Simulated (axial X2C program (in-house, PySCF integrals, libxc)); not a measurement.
**FrB⁺: relativistic diatomic calculation**

FrB⁺, single determinant with Ω = 3/2 (not the lowest found). The distance is the PBE0 minimum at charge 1. Computed at this level: expectation values, HF and Kohn-Sham, two-component X2C with atomic mean-field Coulomb and Gaunt terms, Fr dyall-cv3z, B dyall-v3z (cores contracted) (axial X2C program (in-house, PySCF integrals, libxc)).

### The input
```
{"zs": [87, 5], "q": 1, "bas": ["dyall-cv3z", "dyall-v3z"], "r0": 3.08, "levels": ["PBE0", "HF", "BP86", "B3LYP", "BHandHLYP"], "nst": 3}
```

The line is the task of a batch: nuclear charges, charge, bases, the levels to run, a first guess of the distance and further settings. This report covers the levels named above. The log is that of the reference distance, started from orbitals converged before.

Hardware: 1 thread of Arm Neoverse V2, 24 GiB of memory available, shared host.

Launched within a batch (the task file carries these settings):
```bash
python <driver script> task.json out
```

### Output
```
two-component X2C + atomic mean field  PBE0
basis functions 223  fitting functions 1191  grid points 5087
iter        total energy     max residual
   1     -24305.082776459     9.33e-05
   2     -24305.082776459     6.76e-06
converged
one-electron -33179.89824508  Coulomb 9281.86910884  exact exchange -108.98116320  xc functional -333.64357947  nuclear repulsion 60.54499915  atomic mean-field constant -24.97389670
```

### Expectation values by level of theory

| quantity | PBE0 | HF | BP86 | B3LYP | BHandHLYP |
| --- | --- | --- | --- | --- | --- |
| effective field for an electron dipole moment (GV/cm) | −0.700 | −1.35 | −0.608 | −0.562 | −0.619 |
| field gradient at the first nucleus (a.u.) | 0.00208 | −0.166 | 0.0473 | −0.0501 | −0.0686 |
| field gradient at the second nucleus (a.u.) | 0.325 | 0.313 | 0.330 | 0.340 | 0.335 |
| A∥/gI, first nucleus (MHz) | −13.3 | −24.5 | −11.8 | −11.3 | −12.1 |
| A∥/gI, second nucleus (MHz) | 39.7 | 55.8 | 41.4 | 48.6 | 50.0 |

Each column comes from one determinant, in a basis with contracted cores. The levels disagree widely: the effective field runs from −1.35 to −0.562 GV/cm, A∥/gI at the first nucleus runs from −24.5 to −11.3 MHz and the field gradient at the first nucleus runs from −0.166 to 0.0473 a.u. They may not all have settled in the same state, and these values aren't reliable properties of the molecule.

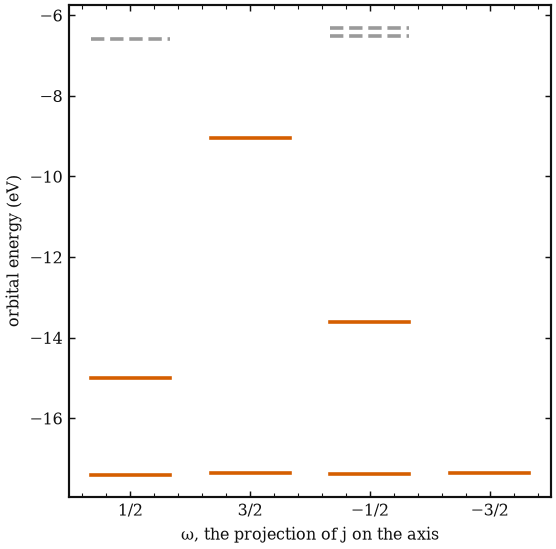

Orbital energies (PBE0) near the frontier at 3.80 Å, filled (solid) and empty (dashed). The highest filled spinor (3/2; 98 % B p) lies at −9.04 eV, the lowest empty one (1/2; 82 % B p, 11 % Fr s) at −6.60 eV.

### Key numbers

```
   quantity                                            value
    outcome  converged; the levels of theory disagree widely
  wall time                                            6.3 s
peak memory                                         0.44 GiB
```
